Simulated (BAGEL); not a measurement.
**One shape, several levels: doublet ZnAlH2OF+**

Aim: a comparison of 5 runs (UHF/3-21G, ROHF/6-31G*, UHF/6-31G*, ROHF/def2-SVPD, UHF/def2-SVPD) of doublet ZnAlH2OF+. 

The results are computed with BAGEL 1.2.2.

## 1. The structure to begin with

The species is ZnAlH2OF+ (6 atoms), meant as a doublet with charge +1. SMILES of the parent species: `[OH][AlH][Zn][F]`. The shape comes from GFN2-xTB, which is rough for such elements, and wasn't checked as a minimum. This is one conformer, not always the lowest. That shape belongs to the parent species and isn't relaxed for this state.

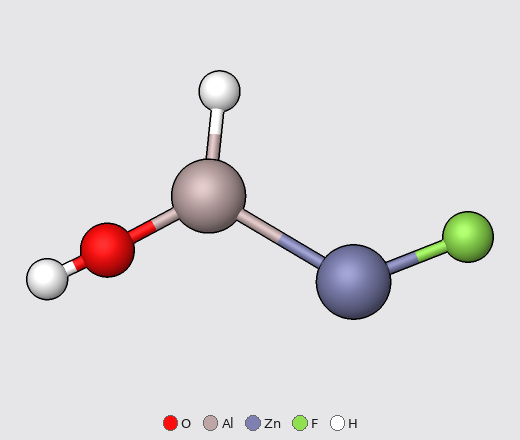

The structure, seen from a chosen angle (oxygen red, aluminium light grey, zinc blue, fluorine green, hydrogen white).

## 2. The energy at UHF/3-21G (density fitting with qzvpp-jkfit) (run 1)

Input file input.json:

```json
{ "bagel": [

{
  "title": "molecule",
  "basis": "3-21g",
  "df_basis": "qzvpp-jkfit",
  "angstrom": true,
  "geometry": [
    { "atom": "O", "xyz": [   -1.143250,    1.380750,   -0.410980 ] },
    { "atom": "Al", "xyz": [    0.090120,    0.489090,    0.179600 ] },
    { "atom": "Zn", "xyz": [    0.139390,   -1.908190,   -0.212450 ] },
    { "atom": "F", "xyz": [    1.479350,   -2.972520,    0.208380 ] },
    { "atom": "H", "xyz": [   -1.844030,    1.931990,   -0.737510 ] },
    { "atom": "H", "xyz": [    1.278420,    1.078880,    0.972950 ] }
  ]
},
{ "title": "uhf", "charge": 1, "nopen": 1 },
{ "title": "print", "file": "orbitals.molden", "orbitals": true }

]}
```

On the command line:

```sh
$ BAGEL_NUM_THREADS=1 BAGEL input.json > input.out
```

Standard output:

```text
* using 1 threads per process

  ===============================================================
  ===============================================================

  *** Geometry ***

  { "atom" : "O", "xyz" : [     -2.160429,      2.609239,     -0.776640 ] },
  { "atom" : "Al", "xyz" : [      0.170302,      0.924246,      0.339395 ] },
  { "atom" : "Zn", "xyz" : [      0.263409,     -3.605956,     -0.401472 ] },
  { "atom" : "F", "xyz" : [      2.795566,     -5.617249,      0.393781 ] },
  { "atom" : "H", "xyz" : [     -3.484712,      3.650932,     -1.393692 ] },
  { "atom" : "H", "xyz" : [      2.415864,      2.038788,      1.838609 ] },

  Number of auxiliary basis functions:      582

  Since a DF basis is specified, we compute 2- and 3-index integrals:
    o Being stored without compression. Storage requirement is 0.018 GB

  Number of basis functions:       62
  Number of electrons      :       62

    * METHOD: MOLECULE                             0.26

  *** Open-shell HF ***

  === Nuclear Repulsion ===
   283.1701989793

      * DIIS with orbital gradients will be used.

  === UHF iteration (3-21g) ===
      0      -2183.56751944          0.05767101           0.17
      1      -2183.71077160          0.04779393           0.17
      2      -2183.78838455          0.03301077           0.17
[... 20 lines of this table left out ...]
     23      -2183.85664725          0.00000001           0.18
    * SCF iteration converged.

    * S^2 (UHF) is 0.7764

    * Permanent dipole moment:
           (    1.816667,    -1.668746,     0.522237) a.u.

    * METHOD: UHF                                  4.33

    * METHOD: PRINT                                0.01

  ===============================================================
```

It took 4.8 s on 1 thread of Arm Neoverse V2, shared host; peak memory 0.11 GiB.

## 3. The energy at ROHF/6-31G(d) (density fitting with qzvpp-jkfit, spherical functions) (run 2)

Input file job.json:

```json
{ "bagel" : [

{
  "title" : "molecule",
  "basis" : "6-31gs.json",
  "df_basis" : "qzvpp-jkfit",
  "angstrom" : "true",
  "geometry" : [
    { "atom" : "O", "xyz" : [   -1.143250,    1.380750,   -0.410980 ] },
    { "atom" : "Al", "xyz" : [    0.090120,    0.489090,    0.179600 ] },
    { "atom" : "Zn", "xyz" : [    0.139390,   -1.908190,   -0.212450 ] },
    { "atom" : "F", "xyz" : [    1.479350,   -2.972520,    0.208380 ] },
    { "atom" : "H", "xyz" : [   -1.844030,    1.931990,   -0.737510 ] },
    { "atom" : "H", "xyz" : [    1.278420,    1.078880,    0.972950 ] }
  ]
},
{
  "title" : "rohf",
  "charge" : 1,
  "nopen" : 1
},
{
  "title" : "print",
  "file" : "orbitals.molden",
  "orbitals" : "true"
}

]}
```

The basis set 6-31G* is read from a file made from the Basis Set Exchange's data (not shown).

On the command line:

```sh
$ BAGEL_NUM_THREADS=1 BAGEL job.json > job.out
```

Standard output:

```text
* using 1 threads per process

  ===============================================================
  ===============================================================

  *** Geometry ***

  { "atom" : "O", "xyz" : [     -2.160429,      2.609239,     -0.776640 ] },
  { "atom" : "Al", "xyz" : [      0.170302,      0.924246,      0.339395 ] },
  { "atom" : "Zn", "xyz" : [      0.263409,     -3.605956,     -0.401472 ] },
  { "atom" : "F", "xyz" : [      2.795566,     -5.617249,      0.393781 ] },
  { "atom" : "H", "xyz" : [     -3.484712,      3.650932,     -1.393692 ] },
  { "atom" : "H", "xyz" : [      2.415864,      2.038788,      1.838609 ] },

  Number of auxiliary basis functions:      582

  Since a DF basis is specified, we compute 2- and 3-index integrals:
    o Being stored without compression. Storage requirement is 0.033 GB

  Number of basis functions:       84
  Number of electrons      :       62

    * METHOD: MOLECULE                             0.36

  *** Open-shell HF ***

  === Nuclear Repulsion ===
   283.1701989793

      * DIIS with orbital gradients will be used.

  === ROHF iteration (6-31gs.json) ===
      0      -2194.22915400          0.04877129           0.25
      1      -2194.38194994          0.04205522           0.24
      2      -2194.48948696          0.02933648           0.24
[... 16 lines of this table left out ...]
     19      -2194.60507162          0.00000001           0.24
    * SCF iteration converged.

    * S^2 (ROHF) is 0.7500

    * Permanent dipole moment:
           (    1.793917,    -1.430217,     0.550508) a.u.

    * METHOD: ROHF                                 5.18

    * METHOD: PRINT                                0.01

  ===============================================================
```

It took 6 s on 1 thread of Arm Neoverse V2, shared host; peak memory 0.14 GiB.

Run 3 isn't shown in full; the table further down has it.

## 4. The energy at ROHF/def2-SVPD (density fitting with qzvpp-jkfit) (run 4)

Changes to job.json since step 3:

```diff
@@ -4,5 +4,5 @@
   "title" : "molecule",
-  "basis" : "6-31gs.json",
+  "basis" : "def2-svpd.json",
   "df_basis" : "qzvpp-jkfit",
-  "angstrom" : "true",
+  "angstrom" : true,
   "geometry" : [
@@ -16,12 +16,4 @@
 },
-{
-  "title" : "rohf",
-  "charge" : 1,
-  "nopen" : 1
-},
-{
-  "title" : "print",
-  "file" : "orbitals.molden",
-  "orbitals" : "true"
-}
+{ "title" : "rohf", "charge" : 1, "nopen" : 1 },
+{ "title" : "print", "file" : "orbitals.molden", "orbitals" : true }
```

The basis set def2-SVPD is read from a file made from the Basis Set Exchange's data (not shown).

On the command line:

```sh
$ BAGEL_NUM_THREADS=1 BAGEL job.json > job.out
```

Standard output:

```text
* using 1 threads per process

  ===============================================================
  ===============================================================

  *** Geometry ***

  { "atom" : "O", "xyz" : [     -2.160429,      2.609239,     -0.776640 ] },
  { "atom" : "Al", "xyz" : [      0.170302,      0.924246,      0.339395 ] },
  { "atom" : "Zn", "xyz" : [      0.263409,     -3.605956,     -0.401472 ] },
  { "atom" : "F", "xyz" : [      2.795566,     -5.617249,      0.393781 ] },
  { "atom" : "H", "xyz" : [     -3.484712,      3.650932,     -1.393692 ] },
  { "atom" : "H", "xyz" : [      2.415864,      2.038788,      1.838609 ] },

  Number of auxiliary basis functions:      582

  Since a DF basis is specified, we compute 2- and 3-index integrals:
    o Being stored without compression. Storage requirement is 0.067 GB

  Number of basis functions:      120
  Number of electrons      :       62

    * METHOD: MOLECULE                             0.38

  *** Open-shell HF ***

  === Nuclear Repulsion ===
   283.1701989793

      * DIIS with orbital gradients will be used.

  === ROHF iteration (def2-svpd.json) ===
      0      -2193.99313821          0.04673755           0.39
      1      -2194.11005075          0.04803764           0.38
      2      -2194.28242040          0.03245918           0.38
[... 17 lines of this table left out ...]
     20      -2194.50042202          0.00000001           0.39
    * SCF iteration converged.

    * S^2 (ROHF) is 0.7500

    * Permanent dipole moment:
           (    1.790151,    -1.491053,     0.532603) a.u.

    * METHOD: ROHF                                 8.40

    * METHOD: PRINT                                0.02

  ===============================================================
```

It took 9 s on 1 thread of Arm Neoverse V2, shared host; peak memory 0.2 GiB.

## 5. A single-point energy at UHF/def2-SVPD (density fitting with qzvpp-jkfit) (run 5)

Input file calc.json:

```json
{ "bagel": [

{
  "title": "molecule",
  "basis": "def2-svpd.json",
  "df_basis": "qzvpp-jkfit",
  "angstrom": true,
  "geometry": [
    { "atom": "O", "xyz": [      -1.143250,       1.380750,      -0.410980 ] },
    { "atom": "Al", "xyz": [       0.090120,       0.489090,       0.179600 ] },
    { "atom": "Zn", "xyz": [       0.139390,      -1.908190,      -0.212450 ] },
    { "atom": "F", "xyz": [       1.479350,      -2.972520,       0.208380 ] },
    { "atom": "H", "xyz": [      -1.844030,       1.931990,      -0.737510 ] },
    { "atom": "H", "xyz": [       1.278420,       1.078880,       0.972950 ] }
  ]
},

{ "title": "uhf", "charge": 1, "nopen": 1 },

{ "title": "print", "file": "orbitals.molden", "orbitals": true }

]}
```

The basis set def2-SVPD is read from a file made from the Basis Set Exchange's data (not shown).

On the command line:

```sh
$ BAGEL_NUM_THREADS=1 BAGEL calc.json > calc.out
```

Standard output:

```text
* using 1 threads per process

  ===============================================================
  ===============================================================

  *** Geometry ***

  { "atom" : "O", "xyz" : [     -2.160429,      2.609239,     -0.776640 ] },
  { "atom" : "Al", "xyz" : [      0.170302,      0.924246,      0.339395 ] },
  { "atom" : "Zn", "xyz" : [      0.263409,     -3.605956,     -0.401472 ] },
  { "atom" : "F", "xyz" : [      2.795566,     -5.617249,      0.393781 ] },
  { "atom" : "H", "xyz" : [     -3.484712,      3.650932,     -1.393692 ] },
  { "atom" : "H", "xyz" : [      2.415864,      2.038788,      1.838609 ] },

  Number of auxiliary basis functions:      582

  Since a DF basis is specified, we compute 2- and 3-index integrals:
    o Being stored without compression. Storage requirement is 0.067 GB

  Number of basis functions:      120
  Number of electrons      :       62

    * METHOD: MOLECULE                             0.38

  *** Open-shell HF ***

  === Nuclear Repulsion ===
   283.1701989793

      * DIIS with orbital gradients will be used.

  === UHF iteration (def2-svpd.json) ===
      0      -2193.99313821          0.04673755           0.39
      1      -2194.11840790          0.04779991           0.38
      2      -2194.29219187          0.03220044           0.38
[... 20 lines of this table left out ...]
     23      -2194.50360848          0.00000001           0.38
    * SCF iteration converged.

    * S^2 (UHF) is 0.7715

    * Permanent dipole moment:
           (    1.755672,    -1.571538,     0.499749) a.u.

    * METHOD: UHF                                  9.56

    * METHOD: PRINT                                0.02

  ===============================================================
```

Wall time 10 s (1 thread of Arm Neoverse V2, shared host); peak memory 0.2 GiB.

## 6. Overview of the runs

```
run                                                                level   energy (Eh)   ⟨S²⟩  wall time
  1                         UHF/3-21G (density fitting with qzvpp-jkfit)  -2183.856647  0.776      4.8 s
  2  ROHF/6-31G* (density fitting with qzvpp-jkfit, spherical functions)  -2194.605072  0.750        6 s
  3   UHF/6-31G* (density fitting with qzvpp-jkfit, spherical functions)  -2194.608212  0.771      6.9 s
  4                    ROHF/def2-SVPD (density fitting with qzvpp-jkfit)  -2194.500422  0.750        9 s
  5                     UHF/def2-SVPD (density fitting with qzvpp-jkfit)  -2194.503608  0.771       10 s
```

## 7. Summary of results

| quantity | value |
| --- | --- |
| run 5: total energy | -2194.50361 Eh |
| run 5: ⟨S²⟩ | 0.771 |

Over the runs the total energy spans 292.565 eV. All runs together took 37 s, the longest 10 s.
